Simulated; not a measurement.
Run report: Ag, geometry relaxation

System: Ag (Fm-3m, 1 atom in the cell).
Method: DFT, r2SCAN, PAW with the program's default frozen-core files, scalar-relativistic, no spin polarisation.

The structure was built on a prototype by a generator; it need not be a known phase. It belongs to a series of runs on one base structure; here: bulk cell relaxed. Figures and captions count atoms from 1; the log counts them from 0 in places.

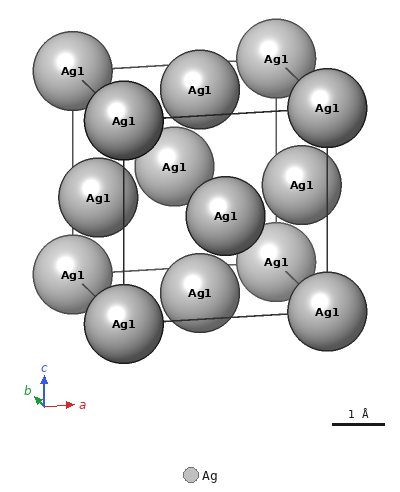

Figure 1. The structure as given in the input (spheres-only view of the cell 4 times as large as that of the calculation, set on its symmetry axes, seen slightly off an axis; atoms are numbered from 1 in the order of the input).

### Key numbers

```csv
quantity,value
outcome,converged
space group (tolerance 0.01 Å),Fm-3m (225)
electrons treated,19
free energy,−7603.9485 eV
Fermi energy,17.037 eV
pressure,0.01 GPa
final volume,17.28 Å³
largest force (length of the vector) at the end,under 0.001 eV/Å
final cell,"a = 2.902 Å, b = 2.902 Å, c = 2.902 Å, α = 60.00°, β = 60.00°, γ = 60.00°"
hardware,"1 thread of Arm Neoverse V2, 24 GiB of memory available, shared host"
wall time,8.6 s
peak memory,0.39 GiB
```

### The input
```yaml
crystal:
  lattice:
    - [0.0, 2.0518919674, 2.0518919674]
    - [2.0518919674, 0.0, 2.0518919674]
    - [2.0518919674, 2.0518919674, 0.0]
  atoms:
    - { symbol: Ag, position: [0.0, 0.0, 0.0] }
kpoints:
  mp_grid: { grid: [18, 18, 18] }
scf:
  occupations: { method: fermi_dirac, width: 0.05 }
hamiltonian:
  xc: r2scan
  pseudopotentials: { kind: paw }
output:
  forces: true
  stress: true
relax:
  f_tol: 0.005
  max_steps: 40
  cell: {}
```

Launched with:
```bash
dft run input.yaml --threads 1 --pin off --max-ram 3584MiB --backend cpu --events-out ev --progress --plain --runs-dir out
```

### Log
```
Engine: dft, aarch64-unknown-linux-gnu
Pseudopotentials: kind: paw
Pseudopotential: Ag, paw, valence charge 19, recommended cutoff 500 eV (meta_gga), Ag.paw
Functional definition: r2SCAN
  parameter k0 = 0.174
  parameter k1 = 0.065
  parameter a1 = 4.9479
  exchange = r2scan_x(k0 = k0, k1 = k1, a1 = a1)
  correlation = r2scan_c
Crystal: 1 atoms, lattice volume = 17.278 Å³
Basis set: ecut = 500 eV, 411 PW (Γ), exchange–correlation on 96×96×96 points (64 copies of the dense FFT grid, shifted against one another)
Bands: 14, of which v1, the nominal top of the filled ones, is band 10 counted from 1 (9 counted from 0)
Symmetry: 48 space group operations
Space group: Fm-3m (ITA 225), of the structure as read, at distance tolerance 2.6e-5 Å
k-points: 195 of 5832
Non-local potential: Ag, projectors of the file, l = 0: 3, l = 1: 2, l = 2: 2, l = 3: 1
PAW form: soft (Blöchl's): semilocal exchange-correlation on the pseudo side does not see the compensation charge
PAW frozen core: Ag, regenerated for the run's functional (the file was generated under x = pbe(κ = 0.804, μ = 0.2195149727645171), c = pbe(β = 0.06672455060314922))
PAW one-centre angular grid: Ag, 590 points (default); XC on 160 Gauss nodes
Initial density: superposition of atomic densities (neutral atoms: chi_scale 0, normalization atom), corrected by the library's trained network
Initial wavefunctions: pseudopotential atomic-orbital guess
Functional: x = r2scan, c = r2scan; τ floored in thin density (d = 2e-4 eV/Å³)
SCF iter   1: F=—  HF=-7603.951899 eV  |F-HF|=—  |Δ(HF+E_count)|=         —  Δρ=1.09e-2  dr2=1.89e-2  dr2_τ=5.73e-4  ethr=1.77e-3  ⟨swp⟩=4.7  Hψ=14070  notcnv=0
preconditioner: auto → none  [insulator: Δε(μ)=0.138 eV  Ē_g=16.986 eV  σ=0.050 eV  W_gap=0.53  n_scr=8 (ndim 8)  ℏωp=29.6 eV  f_vac=0.000  D(μ)=0.20/eV (n_scr^D=0)  ε∞_Penn≈4.0]
SCF iter   2: F=—  HF=-7603.949050 eV  |F-HF|=—  |Δ(HF+E_count)|=   2.85e-3  Δρ=6.16e-3  dr2=2.50e-3  dr2_τ=6.57e-4  ethr=9.94e-5  ⟨swp⟩=2.4  Hψ=5818  notcnv=0  defer=58
SCF iter   3: F=—  HF=-7603.948578 eV  |F-HF|=—  |Δ(HF+E_count)|=   4.72e-4  Δρ=2.36e-3  dr2=4.33e-4  dr2_τ=2.63e-5  ethr=1.31e-5  ⟨swp⟩=2.3  Hψ=4031  notcnv=0  defer=58
SCF iter   4: F=—  HF=-7603.948510 eV  |F-HF|=—  |Δ(HF+E_count)|=   6.82e-5  Δρ=4.51e-4  dr2=1.45e-5  dr2_τ=1.72e-6  ethr=2.28e-6  ⟨swp⟩=1.0  Hψ=2672  notcnv=0  defer=58
SCF iter   5: F=—  HF=-7603.948511 eV  |F-HF|=—  |Δ(HF+E_count)|=   4.12e-7  Δρ=4.86e-5  dr2=1.60e-7  dr2_τ=2.50e-8  ethr=7.61e-8  ⟨swp⟩=1.6  Hψ=3276  notcnv=0  defer=58
SCF iter   6: F=-7603.948511 eV  HF=-7603.948511 eV  |F-HF|=9.67e-9  |Δ(HF+E_count)|=   2.31e-7  Δρ=6.95e-6  dr2=5.82e-9  dr2_τ=3.77e-10  ethr=5.26e-10  ⟨swp⟩=4.0  Hψ=8118  notcnv=0
SCF 1 converged in 6 iterations: F = -7603.948511 eV  dr2 = 5.82e-9
  greatest PAW one-centre occupation: 1.001 electrons in one spin orbital (limit 2), on the Ag atom at site 0 (counted from 0), in its partial waves of l = 1
relax step   1: F+E_penalty+E_count = -7603.94851077 eV  Δ(F+E_penalty+E_count) = +0.000e0 eV  max|allowed force component| = 0.000e0 eV/Å  Δτ_max = 0.0000 Å  P = +0.009 GPa  Ω = 17.278 Å³  (6 SCF iters, dr2 threshold 1.00e-7 eV, accepted)
Initial density: handed on by an earlier stage of this run
Initial wavefunctions: pseudopotential atomic-orbital guess (no wavefunctions were taken with the density)
iter 1 solved again at ethr=4.14e-11 eV; its pass at ethr=3.10e-3 eV (dr2=7.86e-9 eV) is discarded
SCF iter   1: F=—  HF=-7603.948511 eV  |F-HF|=—  |Δ(HF+E_count)|=         —  Δρ=6.94e-6  dr2=5.80e-9  dr2_τ=3.76e-10  ethr=4.14e-11  ⟨swp⟩=4.2  Hψ=24023  notcnv=0
preconditioner: auto → none  [insulator: Δε(μ)=0.152 eV  Ē_g=16.894 eV  σ=0.050 eV  W_gap=0.58  n_scr=8 (ndim 8)  ℏωp=29.6 eV  f_vac=0.000  D(μ)=0.20/eV (n_scr^D=0)  ε∞_Penn≈4.1]
SCF iter   2: F=—  HF=-7603.948511 eV  |F-HF|=—  |Δ(HF+E_count)|=   8.33e-9  Δρ=3.92e-6  dr2=1.63e-9  dr2_τ=8.20e-11  ethr=3.05e-11  ⟨swp⟩=2.0  Hψ=3813  notcnv=0
SCF iter   3: F=—  HF=-7603.948511 eV  |F-HF|=—  |Δ(HF+E_count)|=   3.73e-9  Δρ=1.97e-6  dr2=4.90e-10  dr2_τ=3.44e-11  ethr=8.59e-12  ⟨swp⟩=2.1  Hψ=3703  notcnv=0
SCF iter   4: F=-7603.948511 eV  HF=-7603.948511 eV  |F-HF|=7.28e-12  |Δ(HF+E_count)|=   1.44e-9  Δρ=1.10e-7  dr2=1.02e-12  dr2_τ=1.02e-13  ethr=1.00e-12  ⟨swp⟩=4.0  Hψ=11940  notcnv=0
SCF 2 converged in 4 iterations: F = -7603.948511 eV  dr2 = 1.02e-12
relax step   2: F+E_penalty+E_count = -7603.94851077 eV  Δ(F+E_penalty+E_count) = -3.913e-9 eV  max|allowed force component| = 0.000e0 eV/Å  Δτ_max = 0.0000 Å  P = +0.009 GPa  Ω = 17.278 Å³  stress off target by 9.29e-3 GPa  SCF on the basis re-selected at this cell (its energy is not comparable with the rows above)  (4 SCF iters)
```

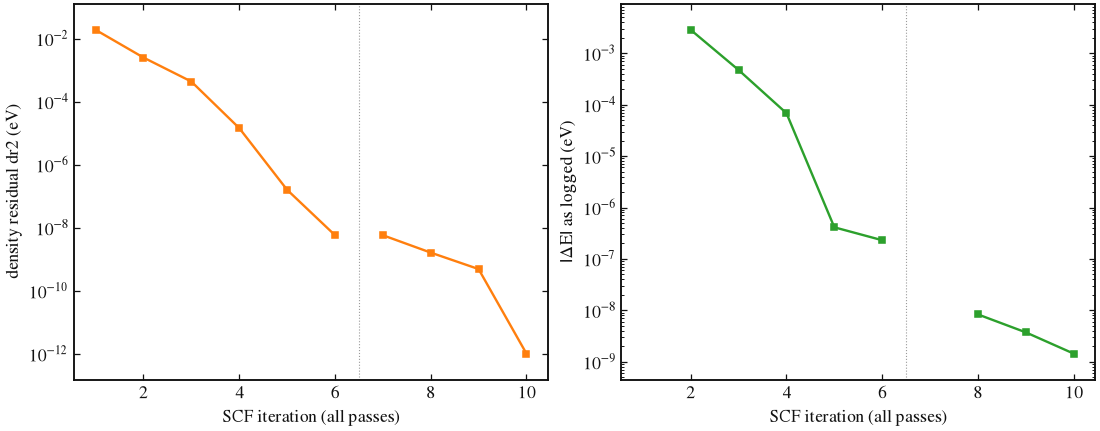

Figure 2. Convergence of the self-consistent field: density residual dr2 and size of the energy change against the SCF iteration. The dotted lines part the SCF passes of the relaxation: geometry steps, rejected trials and re-solves on a re-selected basis. The passes take 6 and 4 iterations.

```
basis re-selected at this cell: Δ(F+E_penalty+E_count) = -3.913e-9 eV, ΔP = +0.000 GPa vs the last step (what re-selecting the basis moved, of the pressure what is left beyond the Pulay correction that the steps carried, after the strain that the cell walked since its last selection, with what the two solves' SCF thresholds leave and, on support functions, any second-order correction that the steps lacked; it is no measure of the basis error at this ecutwfc). This SCF's stress stands 9.29e-3 GPa from its target on what of the cell is left free (relax.cell.stress_tol is 5.00e-2 GPa) and its largest allowed force component is 0.00e0 eV/Å (relax.f_tol is 5.00e-3 eV/Å): within both
SCF converged after 4 iterations
Free energy (F): -7603.948511 eV
Harris-Foulkes:  -7603.948511 eV  (|F-HF|=7.28e-12)
Internal energy: -7603.946839 eV  (E = F + TS)
E sigma→0 (E₀):  -7603.947675 eV
Entropy (-TS):   -0.001672 eV (-1.672 meV/atom)
Fermi energy:    17.037371 eV
--- Per-component energies (eV) ---
  E_band       = -259.290252
  E_kinetic    = 528.060231
  E_local      = -2218.862828  (includes V_loc(G=0)·N_el)
  E_nonlocal   = 81.251633
  E_hartree    = 1010.763390
  E_xc         = -178.457054
  E_vxc        = -262.918418  (∫ρ·V_xc dr)
  E_paw        = -3922.365594  (= ΣΔE_a)
  E_vpaw       = -427.276961  (= ΣTr[D̂ρ^β])
  E_aug_tail   = 0.000065  (compensation charges beyond the density's cutoff)
  E_vtau       = 18.929253  (kinetic-family band-sum trace: ∫τ·v_τ [+ j·A + Jᵃ·Aᵃ] dr)
  E_ewald      = -2903.827371
  E_core_change = -0.509311  (= ΣΔE_core)
  E_smearing   = -0.001672  (= −TS)
  E_closure    = 0.000000  (closes the sum)
  Σ components = -7603.948511   (vs F -7603.948511, Δ=0.00e0)
--- Forces (eV/Å), atoms counted from 1 ---
  atom   1  Ag     0.00000000     0.00000000     0.00000000
  max |Σ_I F_I| component: 4.11e-31 eV/Å
--- Stress (GPa, compression-positive) ---
        0.009286      -0.000000       0.000000
        0.000000       0.009286       0.000000
        0.000000      -0.000000       0.009286
  P = ⅓ Tr σ = 0.0093 GPa (0.093 kbar)
--- Relaxed structure (1 steps of the walk, 1 accepted, 1 SCFs on fresh bases) ---
  F+E_penalty+E_count = -7603.94851077 eV   max|allowed force component| = 0.000e0 eV/Å   (the final SCF, on the basis selected at the relaxed cell)
  cell:  # Å, volume = 17.2780 Å³
    - [0.0, 2.0518919674, 2.0518919674]
    - [2.0518919674, 0.0, 2.0518919674]
    - [2.0518919674, 2.0518919674, 0.0]
  atoms:
    - { symbol: Ag, position: [0.0, 0.0, 0.0] }
```

### Trajectory as extended XYZ (Å, eV, eV/Å), 2 frames, from step=1 to step=2
```
1
Lattice="0.0000 2.0519 2.0519 2.0519 0.0000 2.0519 2.0519 2.0519 0.0000" Properties=species:S:1:pos:R:3:forces:R:3 step=1 energy=-7603.94851 pressure_GPa=0.01
Ag    0.0000    0.0000    0.0000    0.0000   0.0000   0.0000
1
Lattice="0.0000 2.0519 2.0519 2.0519 0.0000 2.0519 2.0519 2.0519 0.0000" Properties=species:S:1:pos:R:3:forces:R:3 step=2 energy=-7603.94851 pressure_GPa=0.01
Ag    0.0000    0.0000    0.0000    0.0000   0.0000   0.0000
```
